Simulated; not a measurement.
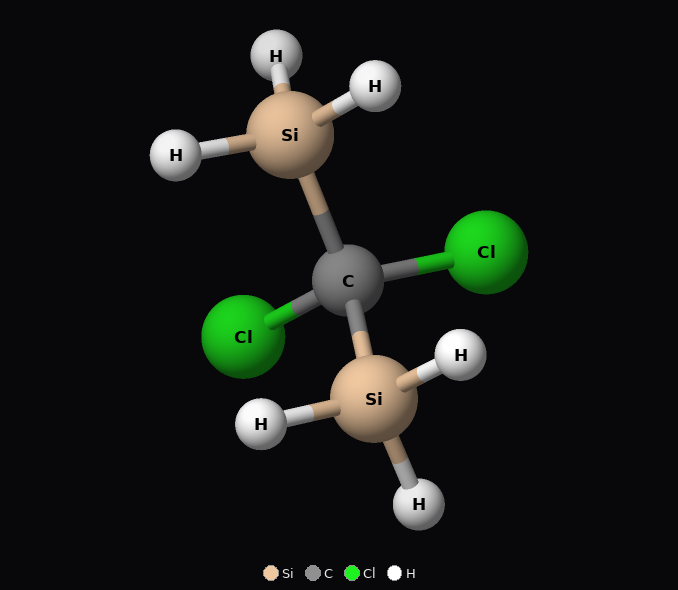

The geometry was computed by an optimisation with PBE-D4/def2-SVP. No frequency run is at hand to confirm it as a minimum. Method: RKS PBE-D4/def2-SVP.

**What is the dispersion correction?**

−35.6 kJ/mol.

**What is the dipole moment?**

1.12 D.

Timing: the run behind this (11 atoms in its input) took 8.5 s of wall time on 4 threads of Arm Neoverse V1. The host was shared with other jobs. The program was a development build.
